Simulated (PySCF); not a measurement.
## Run report: BCl (charge −1), single-point calculation

System: BCl, charge −1, multiplicity 2.
Method: B3LYP/6-31G*, UKS (PySCF 2.14.0).

The geometry is that of the parent species in another charge or spin state. The geometry comes from this level: PBE0-D4/def2-TZVP.

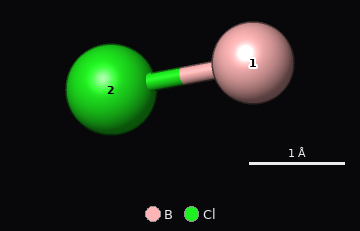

*The structure (ball-and-stick view, seen at an oblique angle; atoms are numbered from 1 in the order of the input).*

## Input file (run.py)
```python
from pyscf import gto, dft

mol = gto.Mole()
mol.atom = '''
B    0.000000   0.000000  -0.069660
Cl   0.000000   0.000000   1.648190
'''
mol.verbose = 3
mol.basis = '6-31g*'
mol.max_memory = 1860
mol.charge = -1
mol.spin = 1
mol.build()

mf = dft.UKS(mol)
mf.xc = 'b3lyp'
mf.grids.level = 5
mf.conv_tol = 1e-10
mf.kernel()
if not mf.converged:
    mf = mf.newton().run(mf.mo_coeff, mf.mo_occ)

energy = mf.e_tot
print(f'total energy: {energy:.8f} hartree')
```

Launch command:
```bash
OMP_NUM_THREADS=1 python run.py
```

## The program's output
```
WARN: HOMO -0.0737078425261437 >= LUMO -0.0737078425261452

converged SCF energy = -484.933115376727  <S^2> = 0.75333191  2S+1 = 2.0033291
total energy: -484.93311538 hartree
```

## Summary

| quantity | value |
| --- | --- |
| outcome | converged |
| total energy | −484.933115 hartree |
| basis functions | 32 |
| ⟨S²⟩ | 0.753 |
| hardware | 1 thread of Arm Neoverse V2, 24 GiB of memory available, shared host |
| wall time | 3.3 s |
| peak memory | 0.21 GiB |

## Remarks

Further notes kept with the run: dipole of an ion depends on the origin.
